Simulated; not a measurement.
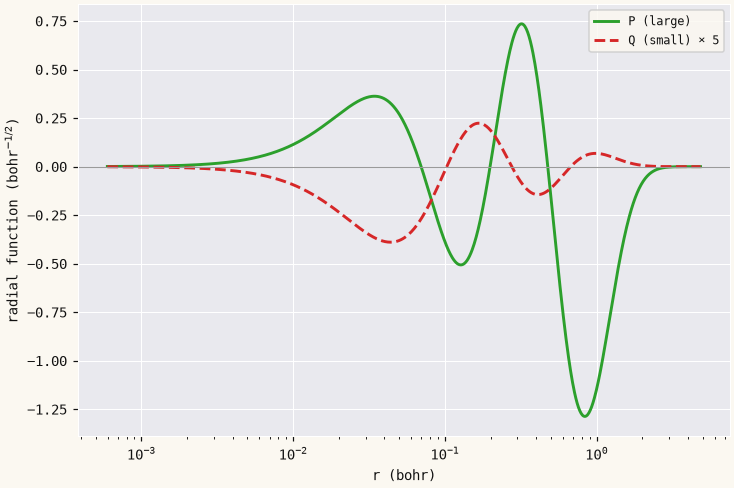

The Po¹²⁺ ion in the configuration [Xe] 4f14 5d2 6s2 (open shells shared over both j by 2j + 1). Level of theory: Dirac Kohn-Sham, PBEsol, spin-unpolarised, spherical densities, finite nucleus. Computed with the in-house radial solver.

The plot shows the large and small radial components of one occupied spinor.

**Which spinor (n, l, j) is it?**

It is 5p3/2. The spinor has κ = −2: the large component has l = 1 and 3 radial nodes (r = 0.0698, 0.199 and 0.477 bohr), the small one has l = 2. The small component carries 0.070 % of the norm; ⟨r⟩ = 0.886 bohr and the eigenvalue is −306.1 eV. The nodes of P give n − l − 1 and its extent picks the shell; Q has as many nodes as P for κ < 0 and one more for κ > 0.

The run behind this took 0.23 s on one thread (processor not recorded).
